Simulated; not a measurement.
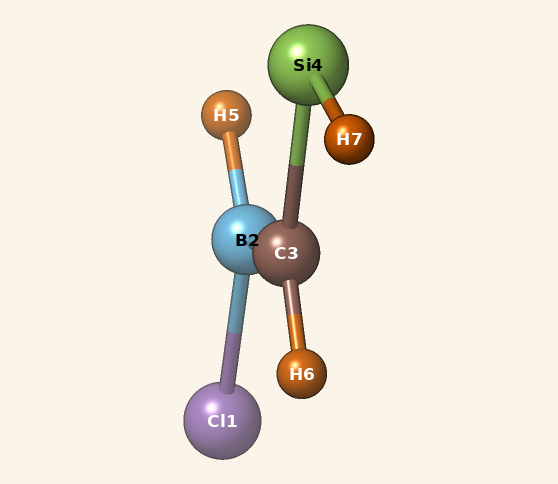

B2 lies behind C3. The molecule seen a little off the C3–B2 bond, C3 in front. Distant atoms are faded towards the background colour. State: charge −1, singlet. The computed structure is the end point of a PBE-D4/def2-SVPD optimisation. No frequency run is at hand to confirm it as a minimum.

**What is the torsion angle Si4–C3–B2–Cl1? The sign is positive where the front bond must turn clockwise to cover the back bond.**

179°, antiperiplanar (anti).

The calculation behind this (7 atoms in its input) needed 43 s (wall time) on 2 threads of Intel Xeon Platinum 8259CL. The host was shared, so the time is rough. The program was a development build.
